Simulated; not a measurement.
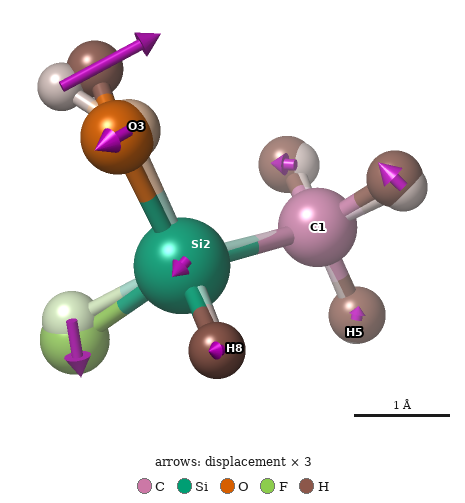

A relaxation of CH5FOSi (coarse preliminary run). The starting structure is drawn faded, the final one solid; purple arrows show the displacements, magnified 3 times. The two geometries are superimposed by the best rigid fit.

Style: ball-and-stick. Shown at a tilt.

The start comes from a force field.

Theory: RKS PBE-D4/def2-SVP. Settings: force threshold 0.03 eV/Å; at most 200 steps.

Q: Which element moves most?

A: Hydrogen: up to 0.40 Å, against 0.22 Å for fluorine.

Q: What did the optimiser do to the structure, and how much energy did it gain?

A: The largest move after the best rigid fit is that of an H atom, 0.40 Å. Largest moves by element: H 0.40 Å, F 0.22 Å, O 0.16 Å, Si 0.08 Å, C 0.01 Å. Near-neighbour distances that change, for instance: C–Si 1.791 → 1.870 Å, F–Si 1.588 → 1.643 Å, C–H 1.065 → 1.110 Å, C–H 1.153 → 1.109 Å. Among the angles between lasting bonds that change: H–C–H 102.7° → 108.1°, O–Si–F 104.5° → 109.7°, C–Si–F 110.6° → 106.9°. Among other motions, groups turn about O–Si by about 40°. Over 8 accepted moves (9 points after the start) the energy falls by 0.285 eV. The largest force component goes from 2.6 to 0.014 eV/Å. The line search rejected the trial step at point 4 of the run, counted from 0. The run took about 23 core-seconds on a shared host.
